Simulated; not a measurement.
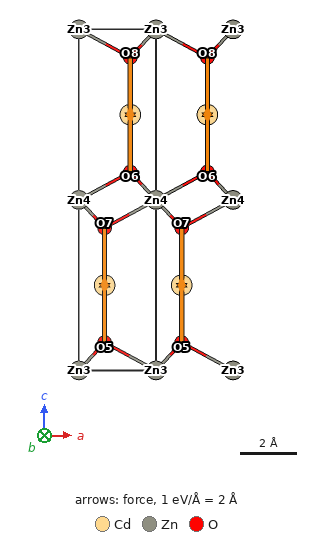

Starting geometry of crystalline ZnCdO₂ (a generated structure, set up in P6_3/mmc) with the computed forces as orange arrows. A ball-and-stick model of the cell of the calculation, reduced to other axes, repeated 2 × 1 × 1 with one cell outlined, seen along the b axis. Lengths and directions refer to the drawn axes.

The start is a swapped structure.

Theory: DFT, PAW plane waves, LDA. (plane-wave cutoff 420 eV; k-point mesh 11 × 11 × 3; occupations fermi dirac; smearing width 0.1 eV; no spin polarisation; atoms relaxed in a fixed cell; force threshold 0.03 eV/Å; at most 40 steps)

**Is this structure relaxed? If not, where do the atoms go?**

It isn't relaxed: the largest force vector, on O atoms, is 1.19 eV/Å. The atoms end up moving mostly along the starting forces (cosine between the two patterns 1.00). The largest moves, 0.076 Å, are those of O atoms. Zn and Cd stay in place. The cell stays as it was. Among the contacts that change: Cd–O 2.078 → 2.002 Å, O–Zn 2.118 → 2.156 Å. Among the angles between lasting bonds that change: O–Zn–O 99.1° → 96.8°, O–Zn–O 80.9° → 83.2°, Zn–O–Zn 99.1° → 96.8°. The space group stays P6_3/mmc (No. 194). After 3 geometry steps the energy has fallen by 0.191 eV per cell of the calculation. The largest force component goes from 1.2 to 0.0048 eV/Å.

The run behind this (8 atoms in its input) took 35 s (wall time) on 2 threads of Intel Xeon 6975P-C (Granite Rapids), with a peak memory of 0.57 GiB. The command was `dft run input.yaml --threads 2 --pin off --max-ram 3584MiB --backend cpu --events-out ev --progress --plain --runs-dir out`. The host was shared with other jobs. The program was a development build.
